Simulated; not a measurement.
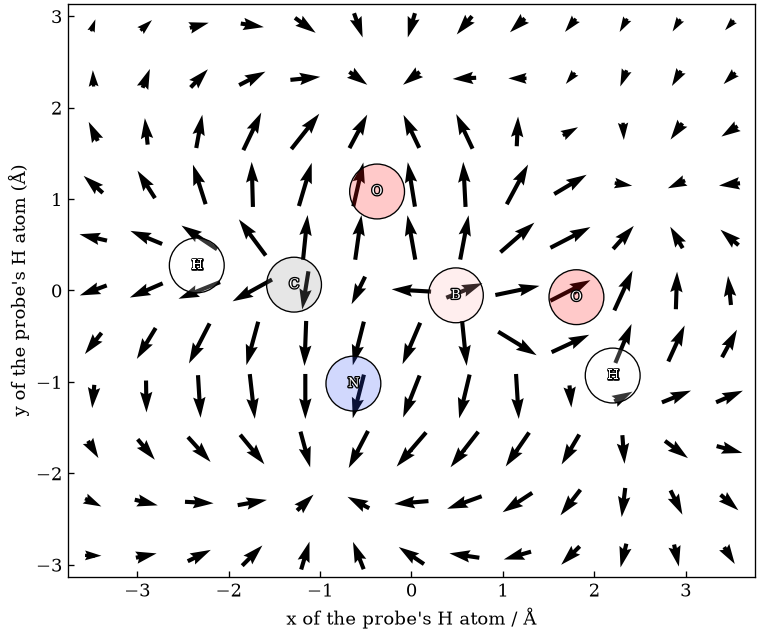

CH₂BNO₂ (SMILES OB1N=CO1) with the probe HF. 
- The probe is moved over a plane parallel to the molecule's main plane, 1.70 Å above it.
- First axis: x of the probe's H atom. Second axis: y of the probe's H atom.
- Nothing is relaxed (molecule and probe rigid, the probe upright with H nearest the plane).
- Grid: 13 × 11 points.
- Points are written as (first, second).
- The calculation used RHF/def2-SVPD.

The picture shows dots at the grid points, arrows along the force (downhill), their lengths compressed, labelled circles for the molecule's atoms, projected on the plane.

The arrows alone are given. Where are the wells?

Answer. The arrows converge at about (−0.93 Å, −2.14 Å); about (−0.34 Å, 2.08 Å) (7 kJ/mol up); about (2.60 Å, 1.02 Å) (14 kJ/mol up) (read from the interpolated surface).

The energy map of the same scan:

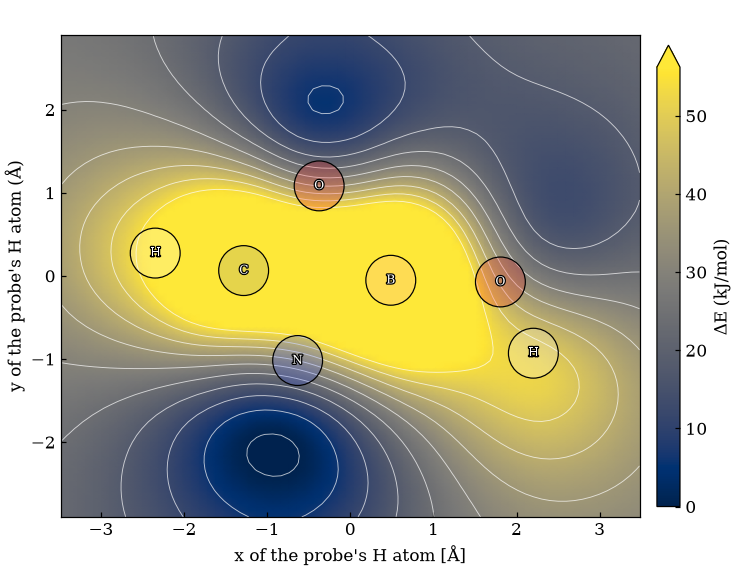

Energies are in kJ/mol, from the lowest grid point; between grid points the surface is interpolated.

The run behind this (9 atoms in its input) needed 13 min of wall time on one thread of Arm Neoverse V1. Command: `dft run input.yaml --threads 1 --pin off --max-ram 2560MiB --backend cpu --events-out ev --progress --plain --runs-dir out`. The host was shared, and the program was a development build.
